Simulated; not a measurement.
# NaI2: one candidate structure, part 2 of 3

Aim: relax NaI2 from this start, 2H molybdenite type (P6_3/mmc, No. 194), and see where it ends.

DFT PBE, scalar-relativistic, plane waves, PAW. Earlier steps stand in the parts before.

### 3 Rough relaxation on the coarse mesh

input.yaml

```yaml
crystal:
  lattice:
    - [3.8921638451, 0.0, 0.0]
    - [-1.9460819226, 3.3707127656, 0.0]
    - [0.0, 0.0, 15.1389212999]
  atoms:
    - { symbol: Na, position: [0.3333333333, 0.6666666667, 0.25] }
    - { symbol: Na, position: [0.6666666667, 0.3333333333, 0.75] }
    - { symbol: I, position: [0.3333333333, 0.6666666667, 0.6275] }
    - { symbol: I, position: [0.6666666667, 0.3333333333, 0.1275] }
    - { symbol: I, position: [0.3333333333, 0.6666666667, 0.8725] }
    - { symbol: I, position: [0.6666666667, 0.3333333333, 0.3725] }
basis:
  ecutwfc: 420
kpoints:
  mp_grid: { grid: [6, 6, 1] }
hamiltonian:
  xc: pbe
scf:
  occupations: { method: gaussian, width: 0.1 }
  lower_state_search: "off"
output:
  forces: true
  stress: true
  eigenvalues: true
relax:
  adjacent_minimum: "off"
  f_tol: 0.04
  max_steps: 70
  cell: { stress_tol: 0.4 }
```

On the command line:

```sh
dft run input.yaml --threads 1 --pin off --max-ram 2560MiB --backend cpu --events-out ev --progress --plain --runs-dir out
```

What it wrote:

```text
Warning: RAYON_NUM_THREADS=1 ignored (pool sized by the plan → 1); use --threads N
Engine: dft, x86_64-unknown-linux-gnu
Pseudopotentials: kind: paw
Pseudopotential: Na, paw, valence charge 9, recommended cutoff 420 eV (normal), Na.paw
Pseudopotential: I, paw, valence charge 17, recommended cutoff 420 eV (normal), I.paw
Functional definition: PBE
  parameter kappa = 0.804
  parameter beta = 0.06672455060314922
  exchange = pbe_x(kappa = kappa, mu = beta*pi^2/3)
  correlation = pbe_c(beta = beta)
Crystal: 6 atoms, lattice volume = 198.613 Å³
Basis set: ecut = 420 eV, 3915 PW (Γ), exchange–correlation on 54×54×216 points (8 copies of the dense FFT grid, shifted against one another)
Bands: 52, of which v1, the nominal top of the filled ones, is band 43 counted from 1 (42 counted from 0)
Symmetry: 24 space group operations
Space group: P63/mmc (ITA 194), of the structure as read, at distance tolerance 5.8e-5 Å
k-points: 7 of 36
Non-local potential: Na, projectors of the file, l = 0: 3, l = 1: 2, l = 2: 1
Non-local potential: I, projectors of the file, l = 0: 2, l = 1: 2, l = 2: 2, l = 3: 2
PAW form: soft (Blöchl's): semilocal exchange-correlation on the pseudo side does not see the compensation charge
PAW one-centre angular grid: Na, 110 points (default); XC on 64 Gauss nodes
PAW one-centre angular grid: I, 590 points (default); XC on 64 Gauss nodes
Initial density: superposition of atomic densities (neutral atoms: chi_scale 0, normalization atom), corrected by the library's trained network
Initial wavefunctions: pseudopotential atomic-orbital guess
Functional: x = pbe(κ = 0.804, μ = 0.2195149727645171), c = pbe(β = 0.06672455060314922)
SCF iter   1: F=—  HF=-33027.011598 eV  |F-HF|=—  |Δ(HF+E_count)|=         —  Δρ=1.73e-3  dr2=7.51e-3  ethr=1.77e-3  ⟨swp⟩=9.4  Hψ=1558  notcnv=0  defer=9
preconditioner: auto → LDOS  [metal: Δε(μ)=0.084 eV  Ē_g=10.451 eV  σ=0.100 eV  W_gap=0.39  n_scr=52 (ndim 8)  ℏωp=14.4 eV  f_vac=0.112  D(μ)=10.80/eV (n_scr^D=92)  β→1.0]
SCF iter   2: F=—  HF=-33027.007685 eV  |F-HF|=—  |Δ(HF+E_count)|=   3.91e-3  Δρ=1.23e-3  dr2=2.85e-3  ethr=8.73e-6  ⟨swp⟩=2.0  Hψ=693  notcnv=0  defer=11
SCF iter   3: F=—  HF=-33027.007008 eV  |F-HF|=—  |Δ(HF+E_count)|=   6.76e-4  Δρ=2.24e-4  dr2=3.16e-4  ethr=3.31e-6  ⟨swp⟩=2.1  Hψ=507  notcnv=0  defer=11
SCF iter   4: F=—  HF=-33027.007029 eV  |F-HF|=—  |Δ(HF+E_count)|=   2.11e-5  Δρ=1.16e-4  dr2=2.51e-5  ethr=3.67e-7  ⟨swp⟩=2.9  Hψ=699  notcnv=0  defer=11
SCF iter   5: F=—  HF=-33027.007094 eV  |F-HF|=—  |Δ(HF+E_count)|=   6.48e-5  Δρ=2.99e-5  dr2=1.31e-6  ethr=2.92e-8  ⟨swp⟩=2.0  Hψ=628  notcnv=0  defer=11
SCF iter   6: F=—  HF=-33027.007096 eV  |F-HF|=—  |Δ(HF+E_count)|=   1.75e-6  Δρ=1.24e-5  dr2=2.18e-7  ethr=1.53e-9  ⟨swp⟩=2.0  Hψ=627  notcnv=0  defer=11
SCF iter   7: F=-33027.007096 eV  HF=-33027.007096 eV  |F-HF|=7.30e-9  |Δ(HF+E_count)|=   9.21e-8  Δρ=3.60e-6  dr2=3.81e-8  ethr=1.16e-10  ⟨swp⟩=14.0  Hψ=1697  notcnv=0
SCF 1 converged in 7 iterations: F = -33027.007096 eV  dr2 = 3.81e-8
relax step   1: F+E_penalty+E_count = -33027.00709613 eV  Δ(F+E_penalty+E_count) = +0.000e0 eV  max|allowed force component| = 1.233e0 eV/Å  Δτ_max = 0.0000 Å  P = +5.264 GPa  Ω = 198.613 Å³  (7 SCF iters, dr2 threshold 1.00e-7 eV, accepted)
Crystal: 6 atoms, lattice volume = 209.707 Å³
Basis set: ecut = 420 eV, 4145 PW (Γ), exchange–correlation on 54×54×216 points (8 copies of the dense FFT grid, shifted against one another)
Initial density: handed on by an earlier stage of this run
Initial wavefunctions: those handed on with the density
iter 1 solved again at ethr=6.31e-5 eV; its pass at ethr=3.10e-3 eV (dr2=5.43e-2 eV) is discarded
SCF iter   1: F=—  HF=-33027.852699 eV  |F-HF|=—  |Δ(HF+E_count)|=         —  Δρ=6.95e-3  dr2=6.32e-2  ethr=6.31e-5  ⟨swp⟩=3.0  Hψ=1963  notcnv=0
preconditioner: auto → LDOS  [insulator: Δε(μ)=0.123 eV  Ē_g=10.005 eV  σ=0.100 eV  W_gap=0.54  n_scr=52 (ndim 8)  ℏωp=14.0 eV  f_vac=0.075  D(μ)=3.44/eV (n_scr^D=8)  ε∞_Penn≈3.0  β→1.0]
SCF iter   2: F=—  HF=-33027.850392 eV  |F-HF|=—  |Δ(HF+E_count)|=   2.31e-3  Δρ=3.16e-3  dr2=4.03e-2  ethr=6.31e-5  ⟨swp⟩=2.9  Hψ=804  notcnv=0
SCF iter   3: F=—  HF=-33027.839562 eV  |F-HF|=—  |Δ(HF+E_count)|=   1.08e-2  Δρ=9.84e-4  dr2=3.56e-3  ethr=4.69e-5  ⟨swp⟩=2.3  Hψ=692  notcnv=0
SCF iter   4: F=—  HF=-33027.838741 eV  |F-HF|=—  |Δ(HF+E_count)|=   8.22e-4  Δρ=2.04e-4  dr2=6.99e-5  ethr=4.14e-6  ⟨swp⟩=2.0  Hψ=590  notcnv=0
SCF iter   5: F=—  HF=-33027.838807 eV  |F-HF|=—  |Δ(HF+E_count)|=   6.63e-5  Δρ=4.64e-5  dr2=4.21e-6  ethr=8.13e-8  ⟨swp⟩=2.0  Hψ=663  notcnv=0
SCF iter   6: F=-33027.838809 eV  HF=-33027.838809 eV  |F-HF|=1.38e-7  |Δ(HF+E_count)|=   2.23e-6  Δρ=9.56e-6  dr2=1.16e-7  ethr=6.98e-10  ⟨swp⟩=9.9  Hψ=1694  notcnv=0
SCF 2 converged in 6 iterations: F = -33027.838809 eV  dr2 = 1.16e-7
relax step   2: F+E_penalty+E_count = -33027.83880936 eV  Δ(F+E_penalty+E_count) = -8.317e-1 eV  max|allowed force component| = 2.190e-1 eV/Å  Δτ_max = 0.1947 Å  P = +1.303 GPa  Ω = 209.707 Å³  energy of the carried Pulay correction = -9.626e-4 eV  (6 SCF iters, dr2 threshold 6.00e-7 eV, accepted)
Crystal: 6 atoms, lattice volume = 218.748 Å³
Basis set: ecut = 420 eV, 4363 PW (Γ), exchange–correlation on 54×54×216 points (8 copies of the dense FFT grid, shifted against one another)
iter 1 solved again at ethr=5.99e-5 eV; its pass at ethr=3.10e-3 eV (dr2=5.16e-2 eV) is discarded
SCF iter   1: F=—  HF=-33027.985700 eV  |F-HF|=—  |Δ(HF+E_count)|=         —  Δρ=2.20e-3  dr2=5.28e-2  ethr=5.99e-5  ⟨swp⟩=3.4  Hψ=1893  notcnv=0
preconditioner: auto → LDOS  [metal: Δε(μ)=0.081 eV  Ē_g=9.885 eV  σ=0.100 eV  W_gap=0.38  n_scr=54 (ndim 8)  ℏωp=13.8 eV  f_vac=0.096  D(μ)=3.25/eV (n_scr^D=8)  β→1.0]
SCF iter   2: F=—  HF=-33027.985661 eV  |F-HF|=—  |Δ(HF+E_count)|=   3.94e-5  Δρ=2.74e-3  dr2=6.29e-2  ethr=5.99e-5  ⟨swp⟩=3.4  Hψ=780  notcnv=0
SCF iter   3: F=—  HF=-33027.970843 eV  |F-HF|=—  |Δ(HF+E_count)|=   1.48e-2  Δρ=3.49e-4  dr2=1.19e-4  ethr=5.99e-5  ⟨swp⟩=3.3  Hψ=775  notcnv=0
SCF iter   4: F=—  HF=-33027.970983 eV  |F-HF|=—  |Δ(HF+E_count)|=   1.40e-4  Δρ=9.96e-5  dr2=1.54e-5  ethr=1.38e-7  ⟨swp⟩=2.0  Hψ=660  notcnv=0
SCF iter   5: F=—  HF=-33027.970987 eV  |F-HF|=—  |Δ(HF+E_count)|=   4.20e-6  Δρ=2.27e-5  dr2=6.89e-7  ethr=1.79e-8  ⟨swp⟩=2.0  Hψ=661  notcnv=0
SCF iter   6: F=-33027.970988 eV  HF=-33027.970988 eV  |F-HF|=2.06e-8  |Δ(HF+E_count)|=   1.04e-6  Δρ=5.96e-6  dr2=4.94e-8  ethr=6.98e-10  ⟨swp⟩=10.0  Hψ=1696  notcnv=0
SCF 3 converged in 6 iterations: F = -33027.970988 eV  dr2 = 4.94e-8
relax step   3: F+E_penalty+E_count = -33027.97098803 eV  Δ(F+E_penalty+E_count) = -1.322e-1 eV  max|allowed force component| = 2.009e-3 eV/Å  Δτ_max = 0.0057 Å  P = +0.268 GPa  Ω = 218.748 Å³  energy of the carried Pulay correction = -1.709e-3 eV  (6 SCF iters, dr2 threshold 6.00e-7 eV, accepted)
Crystal: 6 atoms, lattice volume = 226.187 Å³
Basis set: ecut = 420 eV, 4485 PW (Γ), exchange–correlation on 54×54×216 points (8 copies of the dense FFT grid, shifted against one another)
iter 1 solved again at ethr=8.59e-5 eV; its pass at ethr=3.10e-3 eV (dr2=7.38e-2 eV) is discarded
SCF iter   1: F=—  HF=-33028.022451 eV  |F-HF|=—  |Δ(HF+E_count)|=         —  Δρ=2.65e-3  dr2=7.59e-2  ethr=8.59e-5  ⟨swp⟩=2.1  Hψ=2039  notcnv=0
preconditioner: auto → LDOS  [insulator: Δε(μ)=0.231 eV  Ē_g=9.880 eV  σ=0.100 eV  W_gap=0.53  n_scr=54 (ndim 8)  ℏωp=13.5 eV  f_vac=0.134  D(μ)=3.58/eV (n_scr^D=8)  ε∞_Penn≈2.9  β→1.0]
SCF iter   2: F=—  HF=-33028.029763 eV  |F-HF|=—  |Δ(HF+E_count)|=   7.31e-3  Δρ=3.66e-3  dr2=1.13e-1  ethr=8.59e-5  ⟨swp⟩=3.4  Hψ=836  notcnv=0
SCF iter   3: F=—  HF=-33028.004888 eV  |F-HF|=—  |Δ(HF+E_count)|=   2.49e-2  Δρ=7.89e-4  dr2=4.47e-3  ethr=8.59e-5  ⟨swp⟩=3.1  Hψ=771  notcnv=0
SCF iter   4: F=—  HF=-33028.004151 eV  |F-HF|=—  |Δ(HF+E_count)|=   7.37e-4  Δρ=9.47e-5  dr2=1.01e-5  ethr=5.20e-6  ⟨swp⟩=3.0  Hψ=642  notcnv=0
SCF iter   5: F=—  HF=-33028.004380 eV  |F-HF|=—  |Δ(HF+E_count)|=   2.30e-4  Δρ=1.84e-5  dr2=6.25e-7  ethr=6.98e-10  ⟨swp⟩=11.3  Hψ=2041  notcnv=0
SCF iter   6: F=-33028.004381 eV  HF=-33028.004381 eV  |F-HF|=4.45e-8  |Δ(HF+E_count)|=   4.01e-7  Δρ=5.51e-6  dr2=3.26e-8  ethr=6.98e-10  ⟨swp⟩=5.1  Hψ=1307  notcnv=0
SCF 4 converged in 6 iterations: F = -33028.004381 eV  dr2 = 3.26e-8
relax step   4: F+E_penalty+E_count = -33028.00438086 eV  Δ(F+E_penalty+E_count) = -3.339e-2 eV  max|allowed force component| = 2.662e-2 eV/Å  Δτ_max = 0.0449 Å  P = -0.081 GPa  Ω = 226.187 Å³  energy of the carried Pulay correction = -2.300e-3 eV  (6 SCF iters, dr2 threshold 6.00e-7 eV, accepted)
Crystal: 6 atoms, lattice volume = 228.480 Å³
Basis set: ecut = 420 eV, 4533 PW (Γ), exchange–correlation on 54×54×216 points (8 copies of the dense FFT grid, shifted against one another)
iter 1 solved again at ethr=1.36e-5 eV; its pass at ethr=3.10e-3 eV (dr2=1.17e-2 eV) is discarded
SCF iter   1: F=—  HF=-33028.013085 eV  |F-HF|=—  |Δ(HF+E_count)|=         —  Δρ=1.34e-3  dr2=1.23e-2  ethr=1.36e-5  ⟨swp⟩=2.9  Hψ=1806  notcnv=0
preconditioner: auto → LDOS  [insulator: Δε(μ)=0.259 eV  Ē_g=9.847 eV  σ=0.100 eV  W_gap=0.56  n_scr=54 (ndim 8)  ℏωp=13.5 eV  f_vac=0.149  D(μ)=3.78/eV (n_scr^D=8)  ε∞_Penn≈2.9  β→1.0]
SCF iter   2: F=—  HF=-33028.014399 eV  |F-HF|=—  |Δ(HF+E_count)|=   1.31e-3  Δρ=1.52e-3  dr2=1.84e-2  ethr=1.36e-5  ⟨swp⟩=3.0  Hψ=752  notcnv=0
SCF iter   3: F=—  HF=-33028.010350 eV  |F-HF|=—  |Δ(HF+E_count)|=   4.05e-3  Δρ=2.93e-4  dr2=5.12e-4  ethr=1.36e-5  ⟨swp⟩=3.0  Hψ=714  notcnv=0
SCF iter   4: F=—  HF=-33028.010289 eV  |F-HF|=—  |Δ(HF+E_count)|=   6.09e-5  Δρ=3.90e-5  dr2=1.92e-6  ethr=5.96e-7  ⟨swp⟩=3.0  Hψ=641  notcnv=0
SCF iter   5: F=—  HF=-33028.010520 eV  |F-HF|=—  |Δ(HF+E_count)|=   2.30e-4  Δρ=9.36e-6  dr2=1.29e-7  ethr=2.23e-9  ⟨swp⟩=2.0  Hψ=660  notcnv=0
SCF iter   6: F=—  HF=-33028.010520 eV  |F-HF|=—  |Δ(HF+E_count)|=   1.27e-7  Δρ=3.04e-6  dr2=9.87e-9  ethr=1.51e-10  ⟨swp⟩=2.0  Hψ=661  notcnv=0
SCF iter   7: F=-33028.010520 eV  HF=-33028.010520 eV  |F-HF|=5.02e-10  |Δ(HF+E_count)|=   5.03e-9  Δρ=4.22e-7  dr2=2.31e-10  ethr=4.47e-12  ⟨swp⟩=8.9  Hψ=1705  notcnv=0
SCF 5 converged in 7 iterations: F = -33028.010520 eV  dr2 = 2.31e-10
relax step   5: F+E_penalty+E_count = -33028.01052001 eV  Δ(F+E_penalty+E_count) = -6.139e-3 eV  max|allowed force component| = 2.135e-2 eV/Å  Δτ_max = 0.0269 Å  P = -0.114 GPa  Ω = 228.480 Å³  energy of the carried Pulay correction = -2.478e-3 eV  (7 SCF iters, accepted)
Basis set: ecut = 420 eV, 4533 PW (Γ), exchange–correlation on 54×54×240 points (8 copies of the dense FFT grid, shifted against one another)
Initial wavefunctions: pseudopotential atomic-orbital guess (no wavefunctions were taken with the density)
iter 1 solved again at ethr=1.33e-6 eV; its pass at ethr=3.10e-3 eV (dr2=1.15e-3 eV) is discarded
SCF iter   1: F=—  HF=-33027.933968 eV  |F-HF|=—  |Δ(HF+E_count)|=         —  Δρ=1.44e-3  dr2=1.97e-4  ethr=1.33e-6  ⟨swp⟩=3.0  Hψ=2377  notcnv=0
preconditioner: auto → LDOS  [insulator: Δε(μ)=0.260 eV  Ē_g=9.842 eV  σ=0.100 eV  W_gap=0.56  n_scr=54 (ndim 8)  ℏωp=13.5 eV  f_vac=0.148  D(μ)=3.78/eV (n_scr^D=8)  ε∞_Penn≈2.9  β→1.0]
SCF iter   2: F=—  HF=-33028.020435 eV  |F-HF|=—  |Δ(HF+E_count)|=   8.65e-2  Δρ=1.18e-4  dr2=1.70e-4  ethr=2.29e-7  ⟨swp⟩=2.7  Hψ=736  notcnv=0
SCF iter   3: F=—  HF=-33028.020082 eV  |F-HF|=—  |Δ(HF+E_count)|=   3.53e-4  Δρ=9.21e-5  dr2=8.16e-6  ethr=1.98e-7  ⟨swp⟩=2.0  Hψ=434  notcnv=0
SCF iter   4: F=—  HF=-33028.020404 eV  |F-HF|=—  |Δ(HF+E_count)|=   3.23e-4  Δρ=3.41e-5  dr2=3.77e-6  ethr=9.49e-9  ⟨swp⟩=2.0  Hψ=646  notcnv=0
SCF iter   5: F=—  HF=-33028.020453 eV  |F-HF|=—  |Δ(HF+E_count)|=   4.86e-5  Δρ=6.34e-6  dr2=1.03e-7  ethr=4.39e-9  ⟨swp⟩=2.0  Hψ=646  notcnv=0
SCF iter   6: F=-33028.020453 eV  HF=-33028.020453 eV  |F-HF|=1.18e-8  |Δ(HF+E_count)|=   1.22e-7  Δρ=1.33e-6  dr2=2.72e-9  ethr=4.47e-12  ⟨swp⟩=8.1  Hψ=1991  notcnv=0
SCF 6 converged in 6 iterations: F = -33028.020453 eV  dr2 = 2.72e-9
relax step   6: F+E_penalty+E_count = -33028.02045301 eV  Δ(F+E_penalty+E_count) = -9.933e-3 eV  max|allowed force component| = 2.110e-2 eV/Å  Δτ_max = 0.0000 Å  P = -0.021 GPa  Ω = 228.480 Å³  stress off target by 1.95e-1 GPa  SCF on the basis re-selected at this cell (its energy is not comparable with the rows above)  (6 SCF iters)
basis re-selected at this cell: Δ(F+E_penalty+E_count) = -9.933e-3 eV, ΔP = +0.093 GPa vs the last step (what re-selecting the basis moved, of the pressure what is left beyond the Pulay correction that the steps carried, after the strain that the cell walked since its last selection, with what the two solves' SCF thresholds leave and, on support functions, any second-order correction that the steps lacked; it is no measure of the basis error at this ecutwfc). The dense FFT grid was sized anew with the basis: this SCF ran on 27×27×120 points, the steps before it on 27×27×108, so part of this shift can come from that change (see relax.cell in the input reference). This SCF's stress stands 1.95e-1 GPa from its target on what of the cell is left free (relax.cell.stress_tol is 4.00e-1 GPa) and its largest allowed force component is 2.11e-2 eV/Å (relax.f_tol is 4.00e-2 eV/Å): within both
SCF converged after 6 iterations
Free energy (F): -33028.020453 eV
Harris-Foulkes:  -33028.020453 eV  (|F-HF|=1.18e-8)
Internal energy: -33028.001549 eV  (E = F + TS)
E sigma→0 (E₀):  -33028.011001 eV
Entropy (-TS):   -0.018904 eV (-3.151 meV/atom)
Fermi energy:    3.488746 eV
--- Per-component energies (eV) ---
  E_band       = -2054.540132
  E_kinetic    = 994.394732
  E_local      = -11193.573130  (includes V_loc(G=0)·N_el)
  E_nonlocal   = -135.210228
  E_hartree    = 5316.241681
  E_xc         = -588.629097
  E_vxc        = -612.230484  (∫ρ·V_xc dr)
  E_paw        = -19788.132516  (= ΣΔE_a)
  E_vpaw       = -1740.403130  (= ΣTr[D̂ρ^β])
  E_aug_tail   = -0.000095  (compensation charges beyond the density's cutoff)
  E_ewald      = -7633.092895
  E_smearing   = -0.018904  (= −TS)
  E_closure    = -0.000000  (closes the sum)
  Σ components = -33028.020453   (vs F -33028.020453, Δ=0.00e0)
--- Forces (eV/Å), atoms counted from 1 ---
  atom   1  Na     0.00000000    -0.00000000     0.00000000
  atom   2  Na    -0.00000000     0.00000000    -0.00000000
  atom   3  I     -0.00000000     0.00000000     0.02110247
  atom   4  I      0.00000000    -0.00000000     0.02110247
  atom   5  I     -0.00000000     0.00000000    -0.02110247
  atom   6  I      0.00000000    -0.00000000    -0.02110247
  max |Σ_I F_I| component: 6.94e-18 eV/Å
--- Stress (GPa, compression-positive) ---
       -0.128944       0.000000       0.000000
        0.000000      -0.128944      -0.000000
        0.000000      -0.000000       0.194806
  P = ⅓ Tr σ = -0.0210 GPa (-0.210 kbar)
--- Band table (eV; the first three rows and the last of 7) ---
  k-point 0: bands = ["-47.5540", "-47.5540", "-40.4356", "-40.4356", "-40.4356", "-40.4356", "-40.4356", "-40.4356", "-40.4356", "-40.4356", "-40.3648", "-40.3648", "-40.3648", "-40.3648", "-40.3648", "-40.3648", "-40.3648", "-40.3648", "-40.3400", "-40.3400", "-40.3399", "-40.3399", "-19.4769", "-19.4769", "-19.4769", "-19.4769", "-19.4538", "-19.4538", "-8.3528", "-8.2796", "-8.2596", "-8.1822", "0.7225", "1.2499", "1.6414", "2.4348", "3.9787", "3.9787", "4.0172", "4.0172", "4.0472", "4.0472", "4.0873", "4.0873", "7.1890", "8.2885", "9.7367", "10.2939", "10.3637", "10.4968", "11.7420", "12.2049"]
  k-point 1: bands = ["-47.5538", "-47.5538", "-40.4356", "-40.4356", "-40.4356", "-40.4356", "-40.4351", "-40.4351", "-40.4351", "-40.4351", "-40.3650", "-40.3650", "-40.3649", "-40.3649", "-40.3649", "-40.3648", "-40.3648", "-40.3648", "-40.3398", "-40.3397", "-40.3397", "-40.3396", "-19.4814", "-19.4814", "-19.4779", "-19.4779", "-19.4527", "-19.4527", "-8.2012", "-8.1341", "-8.1153", "-8.0446", "0.9557", "1.4251", "1.8343", "2.5352", "2.8745", "2.9272", "3.0089", "3.0500", "3.7377", "3.7969", "3.8071", "3.8688", "7.7037", "8.4592", "10.5198", "10.8830", "10.9294", "11.1162", "11.1241", "11.7849"]
  k-point 2: bands = ["-47.5535", "-47.5535", "-40.4355", "-40.4355", "-40.4355", "-40.4355", "-40.4341", "-40.4341", "-40.4341", "-40.4341", "-40.3652", "-40.3652", "-40.3652", "-40.3652", "-40.3650", "-40.3649", "-40.3649", "-40.3649", "-40.3393", "-40.3392", "-40.3391", "-40.3391", "-19.4904", "-19.4904", "-19.4800", "-19.4800", "-19.4506", "-19.4506", "-7.8602", "-7.8132", "-7.7911", "-7.7421", "1.1750", "1.2757", "1.4091", "1.4717", "1.5495", "2.0126", "2.3274", "2.8390", "3.3261", "3.3960", "3.4047", "3.4780", "8.1121", "8.4669", "9.2171", "9.8372", "10.1864", "10.3578", "10.4164", "10.8344"]
  k-point 6: bands = ["-47.5533", "-47.5533", "-40.4344", "-40.4344", "-40.4344", "-40.4344", "-40.4344", "-40.4344", "-40.4344", "-40.4344", "-40.3653", "-40.3652", "-40.3652", "-40.3652", "-40.3652", "-40.3652", "-40.3652", "-40.3652", "-40.3389", "-40.3389", "-40.3388", "-40.3388", "-19.4903", "-19.4903", "-19.4885", "-19.4885", "-19.4491", "-19.4491", "-7.5578", "-7.5578", "-7.5030", "-7.5030", "1.3348", "1.3348", "1.3723", "1.4941", "1.5138", "1.5233", "1.5233", "1.6486", "2.2227", "2.2227", "2.9041", "2.9041", "8.4312", "8.8181", "9.2603", "9.2603", "10.6015", "10.8770", "10.8770", "11.2760"]
--- Relaxed structure (5 steps of the walk, 5 accepted, 1 SCFs on fresh bases) ---
  F+E_penalty+E_count = -33028.02045301 eV   max|allowed force component| = 2.110e-2 eV/Å   (the final SCF, on the basis selected at the relaxed cell)
  cell:  # Å, volume = 228.4796 Å³
    - [3.916213405376275, 2.9045970680108926e-11, -7.610079691159532e-29]
    - [-1.9581067027132921, 3.3915402956824976, -8.885896570262681e-18]
    - [6.663026744433962e-34, -3.990933022556958e-17, 17.202206109323015]
  atoms:
    - { symbol: Na, position: [0.3333333333333333, 0.6666666666666666, 0.24999999999999997] }
    - { symbol: Na, position: [0.6666666666666666, 0.33333333333333326, 0.75] }
    - { symbol: I, position: [0.3333333333333333, 0.6666666666666666, 0.6190011368018394] }
    - { symbol: I, position: [0.6666666666666666, 0.33333333333333326, 0.11900113680183952] }
    - { symbol: I, position: [0.3333333333333333, 0.6666666666666666, 0.8809988631981607] }
    - { symbol: I, position: [0.6666666666666666, 0.33333333333333326, 0.38099886319816045] }
```

Wall time 49 s (1 thread of Intel Xeon Platinum 8259CL at 2.50GHz (Skylake/Cascade Lake), shared host); peak memory 0.53 GiB.

The steps of the relaxation:

| step | E - E(step 1) (eV/cell) | largest force component (eV/Å) | pressure (GPa) | volume (Å³) |
| --- | --- | --- | --- | --- |
| 1 | 0.0000 | 1.2334 | 5.26 | 198.61 |
| 2 | -0.8317 | 0.2190 | 1.30 | 209.71 |
| 3 | -0.9639 | 0.0020 | 0.27 | 218.75 |
| 4 | -0.9973 | 0.0266 | -0.08 | 226.19 |
| 5 | -1.0034 | 0.0214 | -0.11 | 228.48 |
| 6 | -1.0134 | 0.0211 | -0.02 | 228.48 |

Step 1 is the start. Step 6 repeats the geometry before it on a plane-wave basis chosen anew for that cell, so its energy need not be comparable with the rows above.

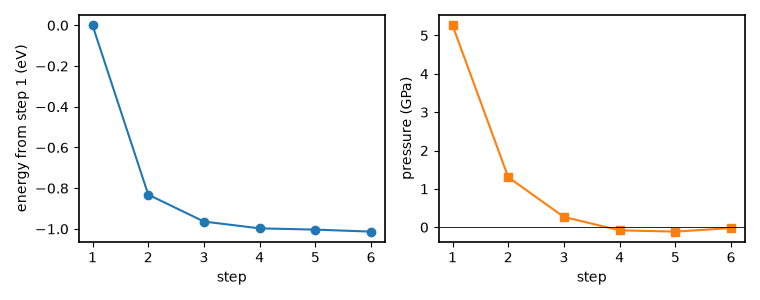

Energy and pressure along the relaxation.

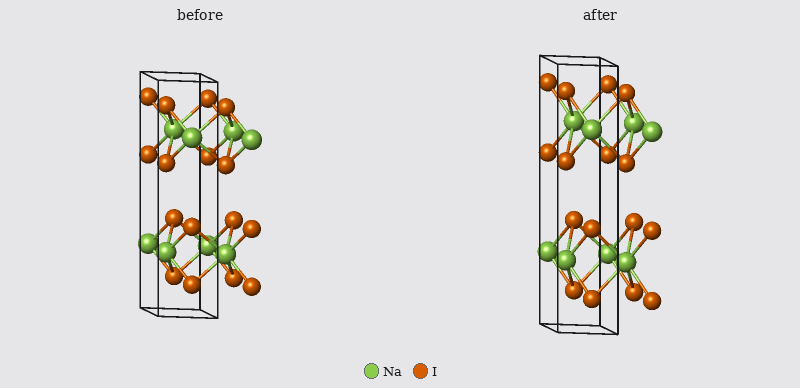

The structure before (left) and after (right) the relaxation, drawn at the same scale.

|  | before | after | change |
| --- | --- | --- | --- |
| a (Å) | 3.892 | 3.916 | +0.6 % |
| b (Å) | 3.892 | 3.916 | +0.6 % |
| c (Å) | 15.139 | 17.202 | +13.6 % |
| volume (Å³/atom) | 33.10 | 38.08 | +15.0 % |
| shortest distance (Å) | 2.914 | 3.192 | +9.6 % |
| space group (0.01 Å) | P6_3/mmc | P6_3/mmc | same |

Forces and stress were held to the start's 24 operations: a distortion of lower symmetry was not tested.

(Part 2 of 3 ends here.)
